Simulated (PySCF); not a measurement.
# C$_{3}$H$_{6}$NO, doublet, SMILES `C/N=C\C[O]`: electronic structure

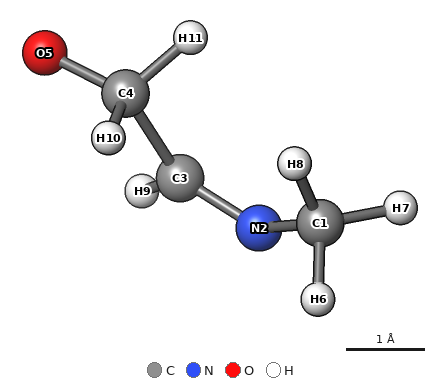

The molecule, with its atoms numbered as below. No frequency check shows the geometry to be a minimum.

Geometry (Å), atoms numbered from 1:

```
C1      -2.0023    0.4933    0.0029
N2      -1.1836   -0.6631    0.0011
C3       0.0490   -0.7421   -0.0025
C4       1.0590    0.4641   -0.0070
O5       2.2938    0.0828    0.0076
H6      -2.6037    0.4834   -0.9072
H7      -2.6800    0.4234    0.8547
H8      -1.4395    1.4312    0.0581
H9       0.5288   -1.7091   -0.0043
H10      0.7553    1.0195   -0.9274
H11      0.7404    1.0383    0.8970
```

Part 1: Bonding charge

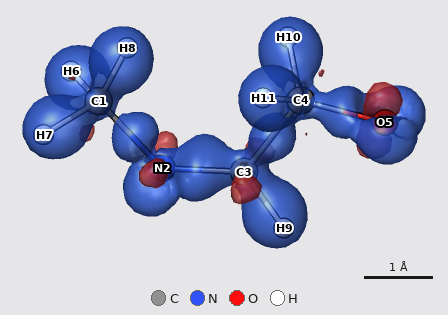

Deformation density (molecule less spherical, spin-averaged free atoms at the same positions), surfaces at ±0.15 e/Å³; blue: gain, red: loss.

Computed with PySCF, PBE0/def2-TZVP, geometry: GFN2-xTB. The stability of the open-shell solution wasn't checked. GFN2-xTB doesn't know the spin state, so this open-shell geometry is rough.

> Describe the bonding that the map shows.

The five largest and four smallest: C3–H9: +0.82 e/Å³ at the bond critical point (bond length 1.08 Å, Mayer order 0.9). C1–H7: +0.74 e/Å³ at the bond critical point (bond length 1.09 Å, Mayer order 1.0). C1–H6: +0.73 e/Å³ at the bond critical point (bond length 1.09 Å, Mayer order 1.0). C1–H8: +0.72 e/Å³ at the bond critical point (bond length 1.09 Å, Mayer order 1.0). N2–C3: +0.72 e/Å³ at the bond critical point (bond length 1.24 Å, Mayer order 2.1). C4–H11: +0.69 e/Å³ at the bond critical point (bond length 1.12 Å, Mayer order 0.9). C4–O5: +0.41 e/Å³ at the bond critical point (bond length 1.29 Å, Mayer order 1.4). C3–C4: +0.37 e/Å³ at the bond critical point (bond length 1.57 Å, Mayer order 0.8). C1–N2: +0.33 e/Å³ at the bond critical point (bond length 1.42 Å, Mayer order 0.9). In all, 2.5 electrons gather in the regions of gain relative to the promolecule.

Part 2: Bond critical points

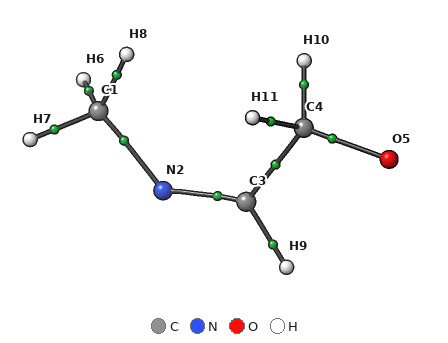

Molecular graph of the electron density (QTAIM): bond paths, bond critical points (green), ring points (magenta, if any); weak paths are dashed.

> How many critical points of each kind are there, and does the count close?

11 nuclei, 10 bond, 0 ring and 0 cage critical points: 11 − 10 + 0 − 0 = 1, as the Poincaré–Hopf relation requires.

> What does the calculation give at each kind of bond critical point?

```csv
bond,length (Å),ρ (a.u.),∇²ρ (a.u.),ε,H (a.u.)
N2–C3,1.235,0.414,−0.73,0.24,−0.764
C4–O5,1.292,0.349,−0.46,0.03,−0.591
C3–H9,1.080,0.294,−1.09,0.02,−0.305
C1–N2,1.417,0.285,−0.82,0.02,−0.366
C1–H7,1.091,0.281,−0.98,0.03,−0.284
C1–H6,1.091,0.281,−0.98,0.03,−0.283
C1–H8,1.095,0.278,−0.96,0.03,−0.278
C4–H10,1.117,0.267,−0.89,0.04,−0.260
C4–H11,1.117,0.267,−0.89,0.04,−0.259
C3–C4,1.573,0.216,−0.46,0.07,−0.173
```

> What kind of interaction is C3–C4?

Shared-shell (covalent): ρ = 0.216, ∇²ρ = −0.46, H = −0.173 a.u.

Part 3: Electrostatic potential

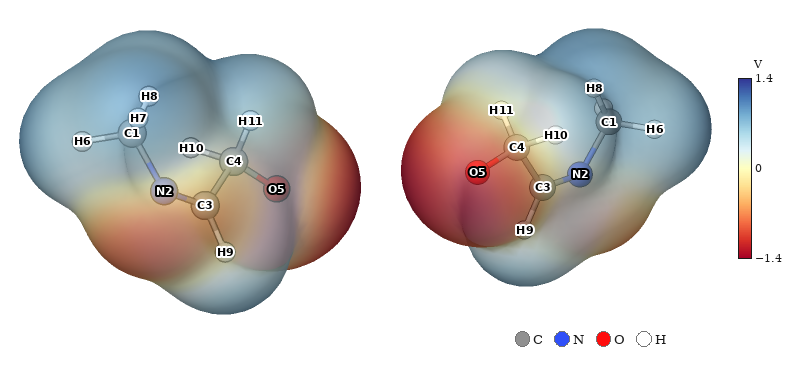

Electrostatic potential on the surface of electron density 0.001 a.u. (back view left, front view right).

> Where are the extremes of the potential on the surface?

Highest: 0.91 V, 1.3 Å from H6. Further maxima include 0.78 V, 1.3 Å from H9. Lowest: −1.38 V, 1.8 Å from O5, and at like points elsewhere. Further minima include −0.95 V, 2.0 Å from N2; 0.58 V, about equally far (1.6 Å) from H6 and H8, over C1 (2.0 Å). The surface is sampled at points, so like sites can differ by a few per cent and only the strongest of them is named.

Part 4: Spin density

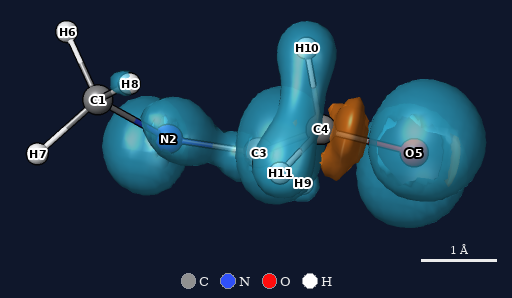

Spin density ρα − ρβ at ±0.02 e/Å³ (light blue: excess α, orange: excess β).

> How is the spin shared among the atoms?

Hirshfeld spin populations: O5 +0.65, C3 +0.10, N2 +0.10 and C4 +0.06. ⟨S²⟩ = 0.76, against 0.75 for a pure state. The picture also shows regions of β spin from spin polarisation; the Hirshfeld sums, whose atoms overlap, net them against the α spin of neighbours.

Part 5: In an electric field

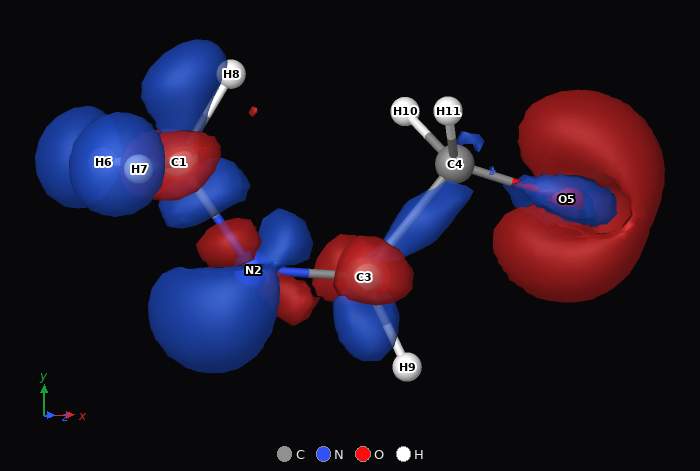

Change of the electron density in a uniform field of 0.21 V/Å, surfaces at ±0.003 e/Å³ (blue: gain, red: loss).

PySCF calculation, BP86/aug-cc-pVDZ, gas phase; geometry: GFN2-xTB. The stability of the open-shell solution wasn't checked. GFN2-xTB doesn't know the spin state, so this open-shell geometry is rough.

The field was applied in both directions; the picture shows the one opposite to the script's first.

> Along which Cartesian direction does the field point?

Along +x: electrons gather on the −x side, against the field.

> What dipole is induced, and what polarisability does it imply?

The induced dipole is 1.00 D (along the field); α along this axis, from the fields in both directions, is 100 bohr³ (14.8 Å³).

Part 6: Removing or adding an electron

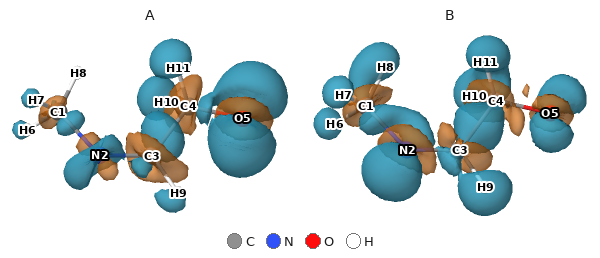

The two Fukui functions at ±0.03 e/Å³ (light blue positive, orange negative).

PySCF calculation, M06-2X/def2-SVPD, gas phase; geometry: GFN2-xTB. GFN2-xTB doesn't know the spin state, so this open-shell geometry is rough.

> Which panel is f⁻ (electron removed) and which f⁺ (electron added)?

A is f⁺, B is f⁻. f⁻ (Hirshfeld-condensed) is largest on N2 (0.20) and O5 (0.16); the vertical ionisation energy is 10.10 eV (to the singlet cation, which needn't be its lowest state). f⁺ (Hirshfeld-condensed) is largest on O5 (0.44); the vertical electron affinity is 1.93 eV (to the singlet anion, which needn't be its lowest state).

Cost: 3 timed runs behind this (inputs of 11 atoms) took 34 to 98 s of wall time each, on one thread of Intel Xeon Platinum 8488C (Sapphire Rapids). The hosts were shared with other jobs, which can slow a run.
